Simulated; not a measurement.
# doublet FH2In+: levels of theory compared

We compute a comparison of 6 runs (U-r2SCAN0/STO-3G, UB2PLYP/STO-3G, UBHLYP/STO-3G, UBLYP/STO-3G, UHSE06/STO-3G, UPBE/STO-3G) of doublet FH2In+. 

The results are computed with an electronic-structure code.

### Step 1. The structure to begin with

The species is FH2In+ (4 atoms), typed as a doublet with charge +1. As SMILES of the parent species, `[H][In]([H])[F]`. Geometry: a GFN2-xTB relaxation, a rough one for these elements and not checked as a minimum. That shape belongs to the parent species and isn't relaxed for this state.

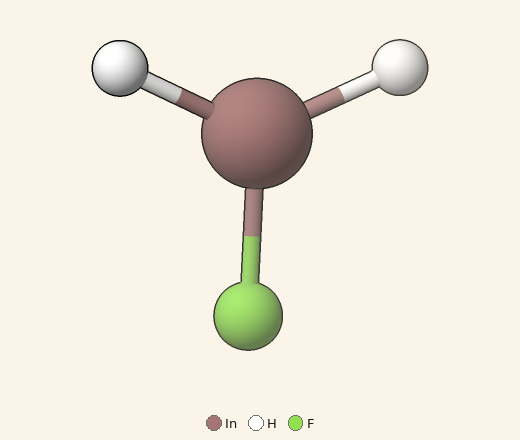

The structure, seen from a chosen angle (indium brown, hydrogen white, fluorine green).

### Step 2. A single-point energy at U-r2SCAN0/STO-3G (run 1)

in.yaml

```yaml
crystal:
  periodic: [false, false, false]
  atoms:
    - symbol: In
      position_ang: [0.069180, 0.117330, -0.000190]
    - symbol: H
      position_ang: [1.751200, -0.073770, 0.013580]
    - symbol: H
      position_ang: [-0.891440, 1.509340, -0.018860]
    - symbol: F
      position_ang: [-0.928940, -1.552910, 0.005460]
basis:
  gaussian:
    orbitals: STO-3G
total_charge: 1
accuracy: high
hamiltonian:
  xc: {name: r2SCAN0}
magnetization:
  spin_polarized: true
  initial_magnetization: 1
```

Run with:

```bash
$ dft run in.yaml --threads 1 --pin off --max-ram 2610MiB --events-out events.jsonl --progress --plain --runs-dir runs
```

What it wrote:

```text
Warning: RAYON_NUM_THREADS=1 ignored (pool sized by the plan → 1); use --threads N
Functional definition: r2SCAN0
  name "r2SCAN0"
  parameter a = 0.25
  parameter k0 = 0.174
  parameter k1 = 0.065
  parameter a1 = 4.9479
  exchange = (1 - a)*r2scan_x(k0 = k0, k1 = k1, a1 = a1) + a*exact_x
  correlation = r2scan_c
622 factors; integrals over basis functions are off by at most 4.0e-9 eV
mean field evaluation 1: about -157392.8649 eV, gradient 2.4e1 eV
mean field evaluation 2: about -157215.2176 eV, gradient 1.3e2 eV
mean field evaluation 4: about -157400.3958 eV, gradient 1.6e1 eV
mean field evaluation 8: about -157402.4254 eV, gradient 9.1e-1 eV
mean field evaluation 16: about -157402.4071 eV, gradient 2.7e-4 eV
mean field evaluation 32: about -157402.2190 eV, gradient 1.8e0 eV
mean field -157402.40711042 eV, -5784.4317701245 hartree, gradient 7.6e-8 eV, S^2 0.758311; 4 other end points of the search recorded, 0 dependent functions left out
reference -157402.40711102 eV, -5784.4317701465 hartree; 30, 29 occupied and 4, 5 virtual orbitals, 622 factors
Total energy: -157402.40711102 eV, -5784.4317701465 hartree
```

It took 7.8 s on 1 thread of Arm Neoverse V2, shared host; peak memory 0.26 GiB.

### Step 3. The energy at UB2PLYP/STO-3G (run 2)

in.yaml

```yaml
crystal:
  periodic: [false, false, false]
  atoms:
    - {symbol: In, position_ang: [0.069180, 0.117330, -0.000190]}
    - {symbol: H, position_ang: [1.751200, -0.073770, 0.013580]}
    - {symbol: H, position_ang: [-0.891440, 1.509340, -0.018860]}
    - {symbol: F, position_ang: [-0.928940, -1.552910, 0.005460]}
basis:
  gaussian:
    orbitals: STO-3G
correlation:
  frozen_orbitals: {F: 1, H: 0, In: 18}
total_charge: 1
accuracy: high
magnetization:
  spin_polarized: true
  initial_magnetization: 1
hamiltonian:
  xc: {name: B2PLYP}
```

Run with:

```bash
$ dft run in.yaml --threads 1 --pin off --max-ram 2610MiB --events-out events.jsonl --progress --plain --runs-dir runs
```

What it wrote, shortened:

```text
Warning: RAYON_NUM_THREADS=1 ignored (pool sized by the plan → 1); use --threads N
Functional definition: B2PLYP
  name "B2PLYP"
[...]
622 factors; integrals over basis functions are off by at most 4.0e-9 eV
[...]
mean field -157379.23550125 eV, -5783.5802291939 hartree, gradient 3.8e-8 eV, S^2 0.755668; 4 other end points of the search recorded, 0 dependent functions left out
19 core orbitals not correlated: weight in the atoms' cores, before any rotation towards them, 1.000 or more for the frozen orbitals, at most 0.000 for the correlated occupied ones
reference -157379.23551706 eV, -5783.5802297747 hartree; 11, 10 occupied and 4, 5 virtual orbitals, 622 factors
second order -1.64931522 eV of doubles, -0.00000000 eV of singles
Total energy: -157379.68083217 eV, -5783.5965948031 hartree
```

Run time: 4.2 s. Hardware: 1 thread of Arm Neoverse V2, shared host; peak memory 0.17 GiB.

Runs 3 to 5 aren't shown in full; the table further down has their settings and results.

### Step 4. The energy at UPBE/STO-3G (run 6)

Changes to in.yaml since step 3:

```diff
@@ -8,12 +8,6 @@
 basis:
-  gaussian:
-    orbitals: STO-3G
-correlation:
-  frozen_orbitals: {F: 1, H: 0, In: 18}
+  gaussian: {orbitals: STO-3G}
 total_charge: 1
+magnetization: {spin_polarized: true, initial_magnetization: 1}
+hamiltonian: {xc: pbe}
 accuracy: high
-magnetization:
-  spin_polarized: true
-  initial_magnetization: 1
-hamiltonian:
-  xc: {name: B2PLYP}
```

Run with:

```bash
$ dft run in.yaml --threads 1 --pin off --max-ram 2610MiB --events-out events.jsonl --progress --plain --runs-dir runs
```

What it wrote:

```text
Warning: RAYON_NUM_THREADS=1 ignored (pool sized by the plan → 1); use --threads N
Functional definition: PBE
  name "PBE"
  parameter kappa = 0.804
  parameter beta = 0.06672455060314922
  exchange = pbe_x(kappa = kappa, mu = beta*pi^2/3)
  correlation = pbe_c(beta = beta)
622 factors; integrals over basis functions are off by at most 4.0e-9 eV
mean field evaluation 1: about -157357.7135 eV, gradient 4.0e1 eV
mean field evaluation 2: about -157139.0786 eV, gradient 1.0e2 eV
mean field evaluation 4: about -157376.4346 eV, gradient 7.8e0 eV
mean field evaluation 8: about -157376.9390 eV, gradient 1.7e0 eV
mean field evaluation 16: about -157376.9031 eV, gradient 2.3e-3 eV
mean field evaluation 32: about -157374.3595 eV, gradient 9.2e0 eV
mean field -157376.90309601 eV, -5783.4945148820 hartree, gradient 1.9e-8 eV, S^2 0.752440; 2 other end points of the search recorded, 0 dependent functions left out
reference -157376.90309771 eV, -5783.4945149448 hartree; 30, 29 occupied and 4, 5 virtual orbitals, 622 factors
Total energy: -157376.90309771 eV, -5783.4945149448 hartree
```

It took 3 s on 1 thread of Arm Neoverse V2, shared host; peak memory 0.14 GiB.

### Step 5. All runs side by side

```
run             level  frozen core orbitals   energy (Eh)   ⟨S²⟩  wall time
  1  U-r2SCAN0/STO-3G                     –  -5784.431770  0.758      7.8 s
  2    UB2PLYP/STO-3G                    19  -5783.596595  0.756      4.2 s
  3     UBHLYP/STO-3G                     –  -5784.323552  0.756      3.6 s
  4      UBLYP/STO-3G                     –  -5784.027926  0.753      2.9 s
  5     UHSE06/STO-3G                     –  -5783.834530  0.756      3.6 s
  6       UPBE/STO-3G                     –  -5783.494515  0.752        3 s
```

### Step 6. Summary of results

| quantity | value |
| --- | --- |
| run 6: total energy | -5783.49451 Eh |
| run 6: ⟨S²⟩ | 0.752 |

Totals of different functionals can't be ranked against each other. All runs together took 25 s, the longest 7.8 s.
